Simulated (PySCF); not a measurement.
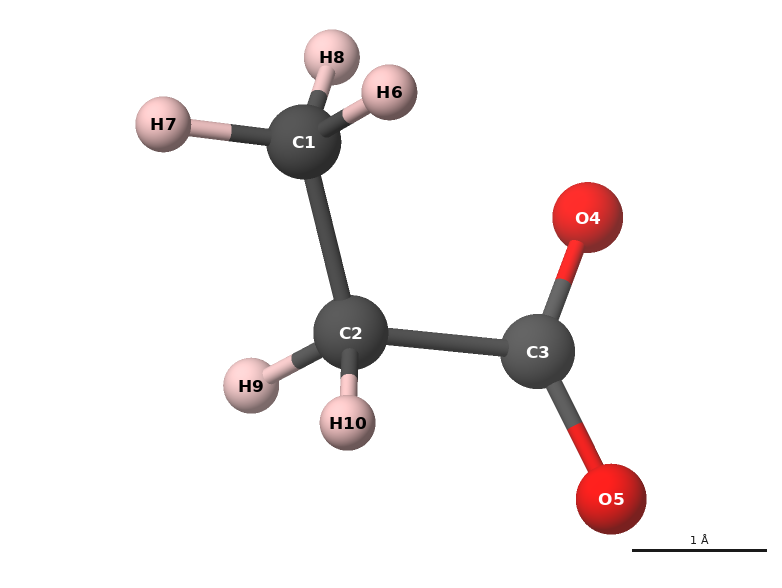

State: charge −1, singlet. The computed structure is the end point of a PBE0-D3(BJ)/def2-SVP optimisation. No frequency run is at hand to confirm it as a minimum.

List the bonds and their lengths.

| bond | length (Å) | order |
| --- | --- | --- |
| C1–C2 | 1.518 | single |
| C1–H6 | 1.104 | single |
| C1–H7 | 1.106 | single |
| C1–H8 | 1.101 | single |
| C2–C3 | 1.571 | single |
| C2–H9 | 1.107 | single |
| C2–H10 | 1.103 | single |
| C3–O4 | 1.249 | delocalised |
| C3–O5 | 1.245 | delocalised |

Timing: the PBE0-D3(BJ)/def2-SVP geometry optimisation behind this (10 atoms in its input) took 16 s of wall time on one thread (processor not recorded).
